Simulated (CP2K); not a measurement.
**NEXAFS of chlorobenzene from linear-response TDDFT**

Wanted: line positions and strengths at the Cl L₂,₃ edge of chlorobenzene.

Calculated with CP2K 2026.2; linear-response TDDFT with core-valence separation, all-electron GAPW.

## 1. Starting point

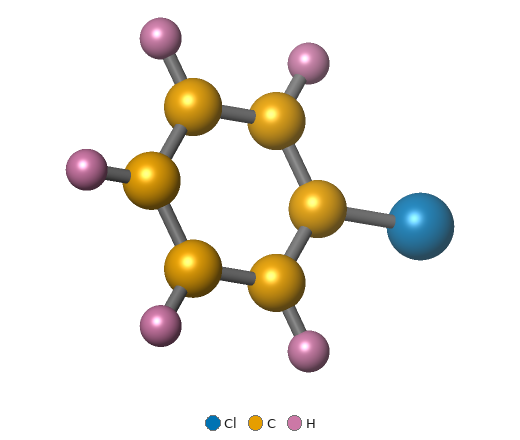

Start, viewed tilted; chlorine blue, carbon orange, hydrogen pink.

Bond lengths: Cl1–C2 1.721 Å, C2–C3 1.394 Å, C3–C4 1.396 Å, C4–C5 1.396 Å, C5–C6 1.396 Å, C2–C7 1.394 Å, C6–C7 1.396 Å, C3–H8 1.086 Å, C4–H9 1.087 Å, C5–H10 1.087 Å, C6–H11 1.087 Å, C7–H12 1.086 Å. Angles: Cl1–C2–C3 119.8°, Cl1–C2–C7 119.8°, C3–C2–C7 120.5°, C2–C3–C4 119.7°, C2–C3–H8 120.5°, C4–C3–H8 119.8°, C3–C4–C5 120.0°, C3–C4–H9 120.0°, C5–C4–H9 120.0°, C4–C5–C6 120.1°, C4–C5–H10 119.9°, C6–C5–H10 119.9°, C5–C6–C7 120.0°, C5–C6–H11 120.0°.

## 2. Relaxing the start structure

The start structure is a rough guess, built from the bonding pattern.

File run.inp:

```
&GLOBAL
  PROJECT mol
  RUN_TYPE GEO_OPT
  PRINT_LEVEL LOW
  PREFERRED_DIAG_LIBRARY SCALAPACK
&END GLOBAL
&MOTION
  &GEO_OPT
    OPTIMIZER BFGS
    MAX_ITER 60
    MAX_FORCE 6.0E-4
    MAX_DR 6.0E-3
    RMS_DR 3.0E-3
  &END GEO_OPT
&END MOTION
&FORCE_EVAL
  &DFT
    BASIS_SET_FILE_NAME BASIS_MOLOPT_UZH
    POTENTIAL_FILE_NAME POTENTIAL_UZH
    CHARGE 0
    &MGRID
      CUTOFF 320
      REL_CUTOFF 40
    &END MGRID
    &SCF
      EPS_SCF 1.0E-6
      MAX_SCF 60
    &END SCF
    &XC
      &XC_FUNCTIONAL PBE
      &END XC_FUNCTIONAL
    &END XC
  &END DFT
  &SUBSYS
    &CELL
      ABC 13 13 13
      PERIODIC XYZ
    &END CELL
    &TOPOLOGY
      &CENTER_COORDINATES
      &END CENTER_COORDINATES
    &END TOPOLOGY
    &COORD
      Cl    3.051700    0.222700   -0.001600
      C     1.335300    0.097400   -0.000700
      C     0.556800    1.254000    0.012600
      C    -0.835200    1.151500    0.013300
      C    -1.442000   -0.105200    0.000700
      C    -0.659200   -1.260500   -0.012600
      C     0.733000   -1.159900   -0.013300
      H     1.026200    2.233800    0.022500
      H    -1.446300    2.050500    0.023700
      H    -2.526600   -0.184400    0.001300
      H    -1.133300   -2.238700   -0.022400
      H     1.339600   -2.061200   -0.023700
    &END COORD
    &KIND Cl
      BASIS_SET TZV2P-MOLOPT-PBE-GTH-q7
      POTENTIAL GTH-PBE-q7
    &END KIND
    &KIND C
      BASIS_SET TZV2P-MOLOPT-PBE-GTH-q4
      POTENTIAL GTH-PBE-q4
    &END KIND
    &KIND H
      BASIS_SET TZV2P-MOLOPT-PBE-GTH-q1
      POTENTIAL GTH-PBE-q1
    &END KIND
  &END SUBSYS
&END FORCE_EVAL
```

Launch:

```
> OMP_NUM_THREADS=4 cp2k.psmp -i run.inp -o run.out
```

Numbers of over 12 decimals in the logs are rounded to 6 here.

The log of the run:

```text
 [... set-up and first SCF ...]
    15 DIIS/Diag.  0.40E-06    1.3     0.00000058       -52.0750239645 -3.74E-12
  *** SCF run converged in    15 steps ***
  Electronic density on regular grids:        -36.0000000001       -0.0000000001
  Core density on regular grids:               35.9999999970       -0.0000000030
  Total charge density on r-space grids:       -0.0000000031
  Total charge density g-space grids:          -0.0000000031
  Overlap energy of the core charge distribution:               3.08645e-06
[...]
Total charge density on r-space grids:       -0.0000000031
  Total charge density g-space grids:          -0.0000000031
  Overlap energy of the core charge distribution:               2.89605e-06
  Self energy of the core charge distribution:               -120.723493
  Core Hamiltonian energy:                                     35.119302
  Hartree energy:                                              48.623149
  Exchange-correlation energy:                                -15.094452
  Total energy:                                               -52.075491
 ENERGY| Total FORCE_EVAL ( QS ) energy [hartree]            -52.075491
```

Wall time 99 s (4 threads of Arm Neoverse N1, shared host); peak memory 1.3 GiB; 4.3 min of CPU time.

The optimisation converged. Bond lengths (Å): Cl1–C2 1.747, C2–C3 1.398, C2–C7 1.397, C3–C4 1.397, C4–C5 1.398, C5–C6 1.399, C6–C7 1.397, C–H 1.089 to 1.090.

## 3. Cl L₂,₃ edge, PBEh(45%), aug-pc-1

One atom of each bonding pattern is excited: Cl1 (bonded to C).

File run.inp:

```
&GLOBAL
  PROJECT mol
  RUN_TYPE ENERGY
  PRINT_LEVEL LOW
  PREFERRED_DIAG_LIBRARY SCALAPACK
&END GLOBAL
&FORCE_EVAL
  &DFT
    BASIS_SET_FILE_NAME EMSL_BASIS_SETS
    POTENTIAL_FILE_NAME POTENTIAL
    AUTO_BASIS RI_XAS MEDIUM
    CHARGE 0
    &MGRID
      CUTOFF 300
      REL_CUTOFF 50
      NGRIDS 5
    &END MGRID
    &QS
      METHOD GAPW
    &END QS
    &POISSON
      PERIODIC NONE
      PSOLVER WAVELET
    &END POISSON
    &SCF
      SCF_GUESS ATOMIC
      EPS_SCF 1.0E-07
      MAX_SCF 60
    &END SCF
    &RELATIVISTIC
      METHOD ZORA
      ZORA_TYPE MP
      TRANSFORMATION ATOM
    &END RELATIVISTIC
    &XC
      &XC_FUNCTIONAL
        &HYB_GGA_XC_PBEH
          _BETA 0.45
        &END HYB_GGA_XC_PBEH
      &END XC_FUNCTIONAL
      &HF
        FRACTION 0.45
        &MEMORY
          MAX_MEMORY 6000
        &END MEMORY
      &END HF
    &END XC
    &XAS_TDP
      &DONOR_STATES
        DEFINE_EXCITED BY_INDEX
        ATOM_LIST 1
        STATE_TYPES 2p
        N_SEARCH 11
        LOCALIZE
      &END DONOR_STATES
      TAMM_DANCOFF T
      N_EXCITED 16
      EXCITATIONS RCS_SINGLET
      EXCITATIONS RCS_TRIPLET
      SOC
      GRID Cl 150 200
      &KERNEL
        RI_REGION 3
        &XC_FUNCTIONAL
          &HYB_GGA_XC_PBEH
            _BETA 0.45
          &END HYB_GGA_XC_PBEH
        &END XC_FUNCTIONAL
        &EXACT_EXCHANGE
          FRACTION 0.45
        &END EXACT_EXCHANGE
      &END KERNEL
    &END XAS_TDP
    &LOCALIZE
    &END LOCALIZE
  &END DFT
  &SUBSYS
    &CELL
      ABC 14 14 14
      PERIODIC NONE
    &END CELL
    &TOPOLOGY
      &CENTER_COORDINATES
      &END CENTER_COORDINATES
    &END TOPOLOGY
    &COORD
      Cl    3.068373    0.222845   -0.001579
      C     1.325907    0.095584   -0.000651
      C     0.554478    1.260918    0.011775
      C    -0.838628    1.152110    0.012306
      C    -1.451445   -0.104684    0.000722
      C    -0.663834   -1.260335   -0.011669
      C     0.730553   -1.168508   -0.012189
      H     1.040531    2.234863    0.021679
      H    -1.446066    2.057153    0.023015
      H    -2.538059   -0.184155    0.001212
      H    -1.134016   -2.243750   -0.021748
      H     1.352205   -2.062041   -0.022872
    &END COORD
    &KIND Cl
      BASIS_SET aug-pc-1
      POTENTIAL ALL
    &END KIND
    &KIND C
      BASIS_SET aug-pc-1
      POTENTIAL ALL
    &END KIND
    &KIND H
      BASIS_SET aug-pc-1
      POTENTIAL ALL
    &END KIND
  &END SUBSYS
&END FORCE_EVAL
```

The log of the run:

```text
[banner, memory and clock lines left out]
 [... set-up lines ...]
 [... banner ...]
 TOTAL NUMBERS AND MAXIMUM NUMBERS
  Total number of            - Atomic kinds:                                   3
                             - Atoms:                                         12
                             - Shell sets:                                    81
                             - Shells:                                        90
                             - Primitive Cartesian functions:                148
                             - Cartesian basis functions:                    224
                             - Spherical basis functions:                    210
  Maximum angular momentum of the orbital basis functions:                     2
 SCF PARAMETERS         Density guess:                                    ATOMIC
                        max_scf:                                              60
                        max_scf_history:                                       0
                        max_diis:                                              4
                        eps_scf:                                        1.00E-07
                        eps_scf_history:                                0.00E+00
                        eps_diis:                                       1.00E-01
                        eps_eigval:                                     1.00E-05
                        level_shift [a.u.]:                             0.000000
                        Mixing method:                           DIRECT_P_MIXING
                        No outer SCF
 Extrapolation method: initial_guess
 Number of electrons:                                                         58
 Number of occupied orbitals:                                                 29
 Number of molecular orbitals:                                                29
 Number of orbital functions:                                                210
 Number of independent orbital functions:                                    210
 SCF WAVEFUNCTION OPTIMIZATION
  Step     Update method      Time    Convergence         Total energy    Change
     1 P_Mix/Diag. 0.40E+00   17.4     2.71117268      -695.6888297754 -6.96E+02
     2 P_Mix/Diag. 0.40E+00    4.1     1.77029566      -694.5976430494  1.09E+00
     3 P_Mix/Diag. 0.40E+00    4.0     1.00715460      -694.0974625139  5.00E-01
     4 P_Mix/Diag. 0.40E+00    3.9     0.55355474      -693.8558289875  2.42E-01
     5 P_Mix/Diag. 0.40E+00    3.9     0.29455430      -693.7325354282  1.23E-01
     6 P_Mix/Diag. 0.40E+00    3.9     0.14978118      -693.6665997914  6.59E-02
     7 P_Mix/Diag. 0.40E+00    3.9     0.07048319      -693.6300285038  3.66E-02
     8 DIIS/Diag.  0.17E-02    3.9     0.04114852      -693.6092027191  2.08E-02
     9 DIIS/Diag.  0.12E-03    3.9     0.00058947      -693.5796569371  2.95E-02
    10 DIIS/Diag.  0.98E-04    4.0     0.00236803      -693.5796569946 -5.75E-08
    11 DIIS/Diag.  0.82E-04    4.1     0.00100882      -693.5796570453 -5.07E-08
    12 DIIS/Diag.  0.72E-05    4.0     0.00003731      -693.5796570609 -1.57E-08
    13 DIIS/Diag.  0.37E-05    4.0     0.00000948      -693.5796570611 -1.73E-10
    14 DIIS/Diag.  0.30E-05    4.0     0.00000300      -693.5796570611 -3.05E-11
    15 DIIS/Diag.  0.11E-05    4.0     0.00000191      -693.5796570612 -1.26E-11
    16 DIIS/Diag.  0.17E-06    3.9     0.00000069      -693.5796570612 -5.68E-13
    17 DIIS/Diag.  0.12E-06    3.9     0.00000025      -693.5796570612 -7.96E-13
    18 DIIS/Diag.  0.13E-07    3.9     0.00000001      -693.5796570612  5.68E-13
  *** SCF run converged in    18 steps ***
  Electronic density on regular grids:        -40.6792430825       17.3207569175
  Core density on regular grids:               58.0000000000       -0.0000000000
  Hard and soft densities (Lebedev):         -354.5842222771     -337.2634657638
  Total Rho_soft + Rho1_hard - Rho1_soft      -57.9999995957
  Total charge density (r-space):               0.0000004043
  Total Rho_soft + Rho0_soft (g-space):        -0.0000003491
  Overlap energy of the core charge distribution:               1.15149e-05
  Self energy of the core charge distribution:               -380.571276
  Core Hamiltonian energy:                                   -309.392952
  Hartree energy:                                             127.041029
  Exchange-correlation energy:                                -11.299819
  Hartree-Fock Exchange energy:                               -27.170031
  GAPW| Exc from hard and soft atomic rho1:                   -23.796489
  GAPW| local Eh = 1 center integrals:                        -68.390129
  Total energy:                                              -693.579657
  !===========================================================================!
  !                              XAS TDP                                      !
  !    Starting TDDFPT driven X-rays absorption spectroscopy calculations     !
  !===========================================================================!
  # Create and initialize the XAS_TDP environment
 LOCALIZE| The spread relative to a set of orbitals is computed
 LOCALIZE| Orbitals to be localized: Those with index between          1 and       11
 LOCALIZE| Spread defined by the Berry phase operator
 LOCALIZE| Optimal unitary transformation generated by Jacobi algorithm
  XAS_TDP| Reference calculation: Restricted Closed-Shell Kohn-Sham
  XAS_TDP| Tamm-Dancoff Approximation (TDA): On
  XAS_TDP| Transition Dipole Representation: VELOCITY
  XAS_TDP| EPS_PGF_XAS: 1.0E-05 (= EPS_PGF_ORB)
  XAS_TDP| EPS_FILTER: 1.0E-10
  XAS_TDP| Radial Grid(s) Info: Kind,  na,  nr
                                  Cl, 150, 200
  XAS_TDP| RI Region's Radius:  3.00 Ang
  XAS_TDP| XC Kernel Functional(s) used for the kernel:
 [... set-up lines ...]
  XAS_TDP| Exact Exchange Kernel: Yes
  EXACT_EXCHANGE| Scale: 0.450
  EXACT_EXCHANGE| Potential : Coulomb
  EXACT_EXCHANGE| EPS_SCREENING: 1.0E-08
  XAS_TDP| Overlap matrix occupation:  1.00
  # Localizing core orbitals for better identification
    Spread Functional     sum_in -w_i ln(|z_in|^2)    sum_in w_i(1-|z_in|^2)
                          sum_in w_i(1-|z_in|^2)/n
    Initial Spread (Berry) :                26.0841172967       23.3519140877
                                             2.1229012807
    Localization by iterative Jacobi rotation
    Localization  for spin   1 converged in   1937 iterations
    Spread Functional     sum_in -w_i ln(|z_in|^2)    sum_in w_i(1-|z_in|^2)
                          sum_in w_i(1-|z_in|^2)/n
    Total Spread (Berry) :                   1.2770526314        1.2754325294
                                             0.1159484118
  # Diagonalize localized MOs wrt the KS matrix in the subspace of each excited
    atom for better donor state identification.
  # Assign the relevant subset of the   11  lowest energy MOs to excited atoms
                    Associated    Associated        Distance to   MO spread (Ang^2)
  Spin  MO index    atom index     atom kind    MO center (Ang)   -w_i ln(|z_ij|^2)
     1         1             1            Cl          1.430E-06           3.131E-03
     1         8             1            Cl          1.557E-03           6.536E-02
     1         9             1            Cl          1.464E-03           5.755E-02
     1        10             1            Cl          1.821E-05           5.746E-02
     1        11             1            Cl          1.831E-05           5.745E-02
  # Integrating the xc kernel on the atomic grids ...
      Excited atom, natoms in RI_REGION:
                 1                    6
  # Computing the RI 3-center Coulomb integrals ...
  # Computing the RI 3-center Exchange integrals for batch    1(/   1) of 1 atoms of kind: Cl
  # Start of calculations for donor state of type 2p for atom   1 of kind Cl
    The following localized MO(s) have been associated with the donor state(s)
    based on the overlap with the components of a minimal STO basis:
                                             Spin   MO index     overlap(sum)
                                                1          9          1.07215
                                                1         10          1.06754
                                                1         11          1.00271
    The next best overlap for spin 1 is 0.00650 for MO with index    8
    Mulliken population analysis retricted to the associated MO(s) yields:
                                                  Spin  MO index     charge
                                                     1         9      1.001
                                                     1        10      1.001
                                                     1        11      1.001
    Calculations done:
    First singlet XAS excitation energy (eV):                199.979779
    First triplet XAS excitation energy (eV):                199.743193
    First SOC XAS excitation energy (eV):                    199.221545
  !===========================================================================!
  !     End of TDDFPT driven X-rays absorption spectroscopy calculations      !
  !===========================================================================!
 ENERGY| Total FORCE_EVAL ( QS ) energy [hartree]           -693.579657
```

Wall time 96 s (4 threads); peak memory 2.7 GiB.

210 basis functions. The leading line of an atom is its first one with 35 % of the strongest within 2.5 eV of its lowest line over the strength cut. The first lines with a strength over 0.0003, states within 0.01 eV together:

```tsv
atom	energy (eV)	states	strength, one atom
Cl1 (bonded to C)	199.37	2	0.0072
	200.84	1	0.0005
	200.89	2	0.0046
	201.64	2	0.0010
	201.76	2	0.0006
	201.80	1	0.0014
	202.37	4	0.0003
```

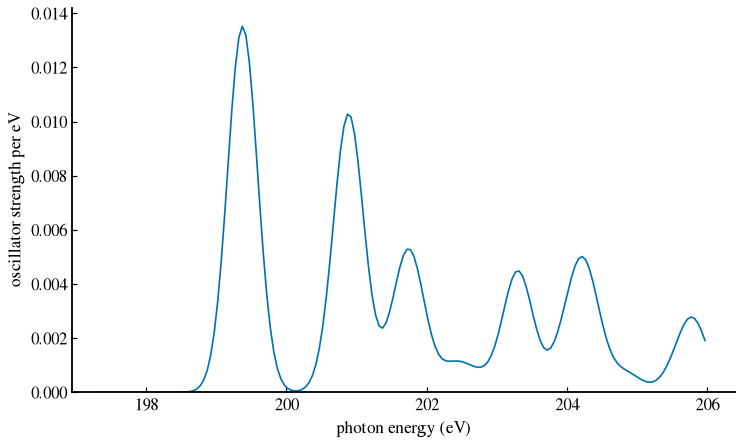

The Cl L₂,₃ spectrum of all atoms, Gaussian full width 0.5 eV.

## 4. GW2X correction, Cl L₂,₃ edge

Changed: GW2X switched on. The orbitals of the earlier run with this functional and basis are copied in, so most of the SCF is skipped.

run.inp, as its differences from that of step 3:

```diff
@@ -25,3 +25,3 @@
     &SCF
-      SCF_GUESS ATOMIC
+      SCF_GUESS RESTART
       EPS_SCF 1.0E-07
@@ -72,2 +72,4 @@
       &END KERNEL
+      &GW2X
+      &END GW2X
     &END XAS_TDP
```

The log of the run:

```text
 [... SCF ...]
 Total energy:                                              -693.579657
 [...]
  # Start of calculations for donor state of type 2p for atom   1 of kind Cl
    The following localized MO(s) have been associated with the donor state(s)
    based on the overlap with the components of a minimal STO basis:
                                             Spin   MO index     overlap(sum)
                                                1          9          1.07215
                                                1         10          1.06754
                                                1         11          1.00271
    The next best overlap for spin 1 is 0.00650 for MO with index    8
    Mulliken population analysis retricted to the associated MO(s) yields:
                                                  Spin  MO index     charge
                                                     1         9      1.001
                                                     1        10      1.001
                                                     1        11      1.001
    - GW2X correction for donor MO with spin  1 and MO index    9:
                             iteration                convergence (eV)
                                     1                        9.934794
                                     2                        1.128168
                                     3                        0.006630
      Final GW2X shift for this donor MO (eV):   3.512230
    - GW2X correction for donor MO with spin  1 and MO index   10:
                             iteration                convergence (eV)
                                     1                        9.981828
[...]
Final GW2X shift for this donor MO (eV):   3.600165
    - GW2X correction for donor MO with spin  1 and MO index   11:
                             iteration                convergence (eV)
[...]
2                        1.143470
                                     3                        0.006818
      Final GW2X shift for this donor MO (eV):   3.596547
    Calculations done:
    First singlet XAS excitation energy (eV):                203.576325
    First triplet XAS excitation energy (eV):                203.269545
    First SOC XAS excitation energy (eV):                    202.769395
    Ionization potentials for XPS (GW2X + SOC):              208.438285
                                                             207.007871
                                                             206.860261
  !===========================================================================!
  !     End of TDDFPT driven X-rays absorption spectroscopy calculations      !
  !===========================================================================!
 ENERGY| Total FORCE_EVAL ( QS ) energy [hartree]           -691.691165
```

Run time: 32 s. Hardware: 4 threads; peak memory 2.8 GiB; 91 s of CPU time.

The closing ENERGY line (-691.691 Ha) differs from the SCF total energy (-693.580 Ha); it is printed after the GW2X step and isn't used here.

The lowest line over the strength cut lies at 202.96 eV, against 199.37 eV (PBEh(45%), aug-pc-1).

Core ionisation energies at this level: Cl1 206.86/207.01/208.44 eV; the 2p½ level lies 1.50 eV above the 2p3/2 pair.

(Continued in part 2 of 2.)

[Banner, clock and machine lines of the logs are left out without a mark of their own.]

[Logs are printed without paths, hosts, clocks, repeated set-up lines and the standing remarks that a program may print on its own settings, such as how far it seeks lower states.]

[Hosts, paths, dates, database ids (printed as entryN), source tags and the programs' standing remarks are cut or masked in the printed files.]
